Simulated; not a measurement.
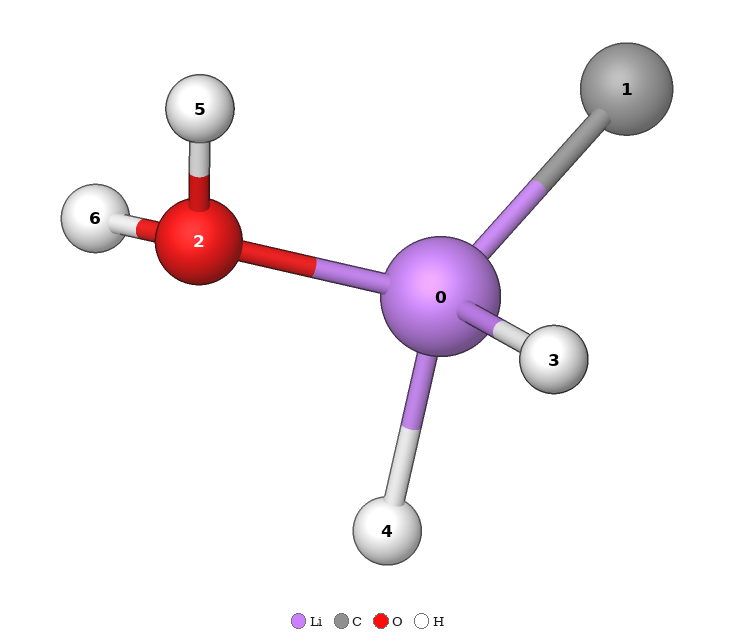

Starting geometry of the run. Atoms are numbered from 0, in the order of the input.

Input file:

```yaml
crystal:
  periodic: [false, false, false]
  atoms:
    - {symbol: Li, position_ang: [-0.492176, -0.172603, -0.290297]}
    - {symbol: C, position_ang: [-1.372951, -1.643444, 0.833952]}
    - {symbol: O, position_ang: [0.849303, 0.585124, 0.100266]}
    - {symbol: H, position_ang: [-1.410423, 1.101817, -0.536823]}
    - {symbol: H, position_ang: [-0.078254, -0.628402, -1.756249]}
    - {symbol: H, position_ang: [0.756286, 1.044873, 0.946810]}
    - {symbol: H, position_ang: [1.591225, -0.032540, 0.169314]}
basis:
  gaussian: {orbitals: def2-SVP}
total_charge: 1
hamiltonian: {xc: pbe, dispersion: d4}
relax: {f_tol: 0.03, max_steps: 250}
```

It was started with:

```sh
dft run in.yaml --threads 2 --pin off --events-out ev --progress --plain --max-ram 4352MiB
```

What the program printed (its end):

```
669 factors; their error is unknown
mean field -3336.87032713 eV, -122.6277227102 hartree, gradient 2.1e-5 eV, S^2 0.000000; 1 other end points of the search recorded, 0 dependent functions left out
the calculation of the forces begins
reference -3336.87044357 eV, -122.6277269892 hartree; 10, 10 occupied and 47, 47 virtual orbitals, 669 factors
Total energy: -3336.90598586 eV, -122.6290331442 hartree
Atom 0 at     0.050200     0.164972    -0.181285 Å, force     0.008799     0.003549     0.005657 eV/Å
Atom 1 at    -2.375313    -1.181032    -0.913845 Å, force     0.002181     0.006804     0.004426 eV/Å
Atom 2 at     1.586357     0.845389     0.529411 Å, force    -0.009956     0.001413     0.001262 eV/Å
Atom 3 at    -2.287866    -0.224373    -0.293844 Å, force     0.005119    -0.012256    -0.008906 eV/Å
Atom 4 at    -1.311388    -1.489366    -1.196241 Å, force    -0.005250     0.006638     0.004273 eV/Å
Atom 5 at     1.678039     1.603305     1.142343 Å, force     0.004646    -0.013824    -0.011366 eV/Å
Atom 6 at     2.502982     0.535929     0.380435 Å, force    -0.005538     0.007677     0.004654 eV/Å
Dipole moment:     0.671896     0.394807     0.172134 e Å
```

The run behind this (7 atoms in its input) took 21 s (wall time) on 2 threads of Arm Neoverse V2. The host was shared, and the program was a development build.
